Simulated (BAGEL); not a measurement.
# BSiPH5F (SMILES BP[SiH2]F): HF/6-31G(d) (density fitting with qzvpp-jkfit, spherical functions)

Aim: the vertical singlet–triplet gap of BSiPH5F at HF/6-31G* (density fitting with qzvpp-jkfit, spherical functions), from 2 runs. 

The calculation is run with BAGEL 1.2.2.

### Step 1. Starting point

BSiPH5F: 9 atoms, total charge 0, spin state singlet. SMILES: `BP[SiH2]F`. Geometry: relaxed at GFN2-xTB. This is one conformer, not always the lowest.

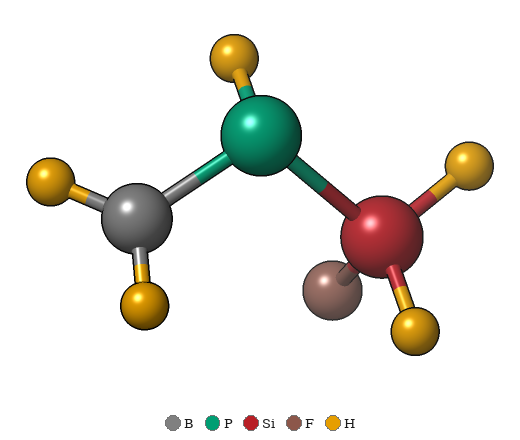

Viewed from a chosen angle; boron grey, phosphorus teal, silicon red, fluorine brown, hydrogen amber.

### Step 2. The energy at HF/6-31G(d) (density fitting with qzvpp-jkfit, spherical functions)

The input, input.json:

```json
{ "bagel": [

{
  "title": "molecule",
  "basis": "6-31gs.json",
  "df_basis": "qzvpp-jkfit",
  "angstrom": "true",
  "geometry": [
    { "atom": "B", "xyz": [      -0.532970,       1.197230,      -1.244430 ] },
    { "atom": "P", "xyz": [       0.725730,       0.892030,       0.046950 ] },
    { "atom": "Si", "xyz": [       0.085200,      -0.931350,       1.143990 ] },
    { "atom": "F", "xyz": [      -0.286140,      -2.169000,       0.174410 ] },
    { "atom": "H", "xyz": [      -0.216340,       1.421910,      -2.346040 ] },
    { "atom": "H", "xyz": [      -1.651250,       1.296760,      -0.913980 ] },
    { "atom": "H", "xyz": [       1.812790,       0.404740,      -0.650580 ] },
    { "atom": "H", "xyz": [      -1.146650,      -0.678830,       1.872860 ] },
    { "atom": "H", "xyz": [       1.209620,      -1.433490,       1.916820 ] }
  ]
},

{
  "title": "hf"
},

{
  "title": "print",
  "file": "orbitals.molden",
  "orbitals": "true"
}

]}
```

The basis set 6-31G* is read from a file made from the Basis Set Exchange's data (not shown).

Run with:

```bash
$ BAGEL_NUM_THREADS=1 BAGEL input.json > input.out
```

The log of the run:

```text
* using 1 threads per process

  ===============================================================
  ===============================================================

  *** Geometry ***

  { "atom" : "B", "xyz" : [     -1.007167,      2.262437,     -2.351632 ] },
  { "atom" : "P", "xyz" : [      1.371431,      1.685692,      0.088723 ] },
  { "atom" : "Si", "xyz" : [      0.161005,     -1.759996,      2.161828 ] },
  { "atom" : "F", "xyz" : [     -0.540726,     -4.098816,      0.329587 ] },
  { "atom" : "H", "xyz" : [     -0.408823,      2.687020,     -4.433373 ] },
  { "atom" : "H", "xyz" : [     -3.120410,      2.450521,     -1.727172 ] },
  { "atom" : "H", "xyz" : [      3.425677,      0.764848,     -1.229418 ] },
  { "atom" : "H", "xyz" : [     -2.166854,     -1.282803,      3.539192 ] },
  { "atom" : "H", "xyz" : [      2.285851,     -2.708904,      3.622265 ] },

  Number of auxiliary basis functions:      498

  Since a DF basis is specified, we compute 2- and 3-index integrals:
    o Being stored without compression. Storage requirement is 0.022 GB

  Number of basis functions:       74
  Number of electrons      :       48

    * METHOD: MOLECULE                             0.21

  *** RHF ***

  === Nuclear Repulsion ===
   202.8407729373

      * DIIS with orbital gradients will be used.

  === RHF iteration (6-31gs.json) ===
      0       -756.54854919          0.01787220           0.05
      1       -756.66239669          0.01070857           0.05
      2       -756.70973488          0.00162890           0.05
      3       -756.71183818          0.00036879           0.05
      4       -756.71196443          0.00014023           0.05
      5       -756.71199530          0.00003758           0.05
      6       -756.71199772          0.00000902           0.05
      7       -756.71199783          0.00000262           0.05
      8       -756.71199784          0.00000095           0.05
      9       -756.71199784          0.00000039           0.05
     10       -756.71199784          0.00000020           0.05
     11       -756.71199784          0.00000007           0.05
     12       -756.71199784          0.00000002           0.05
     13       -756.71199784          0.00000001           0.05
    * SCF iteration converged.

    * Permanent dipole moment:
           (   -0.140444,    -0.223538,    -0.250190) a.u.

    * METHOD: HF                                   0.80

    * METHOD: PRINT                                0.01

  ===============================================================
```

It took 1.2 s on 1 thread of Arm Neoverse V2, shared host; peak memory 0.11 GiB.

### Step 3. The triplet, same level

The input, job.json:

```json
{ "bagel" : [

{
  "title" : "molecule",
  "basis" : "6-31gs.json",
  "df_basis" : "qzvpp-jkfit",
  "angstrom" : "true",
  "geometry" : [
    { "atom" : "B", "xyz" : [   -0.532970,    1.197230,   -1.244430 ] },
    { "atom" : "P", "xyz" : [    0.725730,    0.892030,    0.046950 ] },
    { "atom" : "Si", "xyz" : [    0.085200,   -0.931350,    1.143990 ] },
    { "atom" : "F", "xyz" : [   -0.286140,   -2.169000,    0.174410 ] },
    { "atom" : "H", "xyz" : [   -0.216340,    1.421910,   -2.346040 ] },
    { "atom" : "H", "xyz" : [   -1.651250,    1.296760,   -0.913980 ] },
    { "atom" : "H", "xyz" : [    1.812790,    0.404740,   -0.650580 ] },
    { "atom" : "H", "xyz" : [   -1.146650,   -0.678830,    1.872860 ] },
    { "atom" : "H", "xyz" : [    1.209620,   -1.433490,    1.916820 ] }
  ]
},
{ "title" : "uhf", "nopen" : 2 },
{ "title" : "print", "file" : "orbitals.molden", "orbitals" : "true" }

]}
```

The basis set 6-31G* is read from a file made from the Basis Set Exchange's data (not shown).

Run with:

```bash
$ BAGEL_NUM_THREADS=1 BAGEL job.json > job.out
```

The log of the run:

```text
* using 1 threads per process

  ===============================================================
  ===============================================================

  *** Geometry ***

  { "atom" : "B", "xyz" : [     -1.007167,      2.262437,     -2.351632 ] },
  { "atom" : "P", "xyz" : [      1.371431,      1.685692,      0.088723 ] },
  { "atom" : "Si", "xyz" : [      0.161005,     -1.759996,      2.161828 ] },
  { "atom" : "F", "xyz" : [     -0.540726,     -4.098816,      0.329587 ] },
  { "atom" : "H", "xyz" : [     -0.408823,      2.687020,     -4.433373 ] },
  { "atom" : "H", "xyz" : [     -3.120410,      2.450521,     -1.727172 ] },
  { "atom" : "H", "xyz" : [      3.425677,      0.764848,     -1.229418 ] },
  { "atom" : "H", "xyz" : [     -2.166854,     -1.282803,      3.539192 ] },
  { "atom" : "H", "xyz" : [      2.285851,     -2.708904,      3.622265 ] },

  Number of auxiliary basis functions:      498

  Since a DF basis is specified, we compute 2- and 3-index integrals:
    o Being stored without compression. Storage requirement is 0.022 GB

  Number of basis functions:       74
  Number of electrons      :       48

    * METHOD: MOLECULE                             0.21

  *** Open-shell HF ***

  === Nuclear Repulsion ===
   202.8407729373

      * DIIS with orbital gradients will be used.

  === UHF iteration (6-31gs.json) ===
      0       -756.36876862          0.03784882           0.10
      1       -756.51302111          0.02252833           0.10
      2       -756.55153793          0.01372155           0.10
      3       -756.57187990          0.00132431           0.10
      4       -756.57271978          0.00049686           0.10
      5       -756.57289296          0.00024588           0.10
      6       -756.57297553          0.00009228           0.10
      7       -756.57298896          0.00005793           0.10
      8       -756.57299524          0.00003673           0.10
      9       -756.57299784          0.00002131           0.10
     10       -756.57299886          0.00000871           0.10
     11       -756.57299898          0.00000462           0.10
     12       -756.57299901          0.00000215           0.10
     13       -756.57299902          0.00000088           0.10
     14       -756.57299902          0.00000046           0.10
     15       -756.57299902          0.00000025           0.10
     16       -756.57299902          0.00000016           0.10
     17       -756.57299902          0.00000011           0.10
     18       -756.57299902          0.00000008           0.10
     19       -756.57299902          0.00000005           0.10
     20       -756.57299902          0.00000003           0.10
     21       -756.57299902          0.00000001           0.10
     22       -756.57299902          0.00000001           0.10
    * SCF iteration converged.

    * S^2 (UHF) is 2.0145

    * Permanent dipole moment:
           (   -1.314606,    -0.063386,    -1.648364) a.u.

    * METHOD: UHF                                  2.37

    * METHOD: PRINT                                0.01

  ===============================================================
```

Run time: 2.7 s. Hardware: 1 thread of Arm Neoverse V2, shared host; peak memory 0.11 GiB.

### Step 4. Summary of results

At HF/6-31G* (density fitting with qzvpp-jkfit, spherical functions):

| quantity | value |
| --- | --- |
| singlet: total energy | -756.71200 Eh |
| singlet: dipole moment | 0.92 D |
| singlet: HOMO energy | -10.05 eV |
| singlet: LUMO energy | 2.09 eV |
| singlet: HOMO–LUMO gap | 12.14 eV |
| triplet: total energy | -756.57300 Eh |
| triplet: dipole moment | 5.36 D |
| triplet: ⟨S²⟩ | 2.014 |
| vertical energy of the triplet above the singlet | 3.782 eV |

**Reading.** At this shape the triplet lies 3.78 eV (365 kJ/mol) above the singlet.
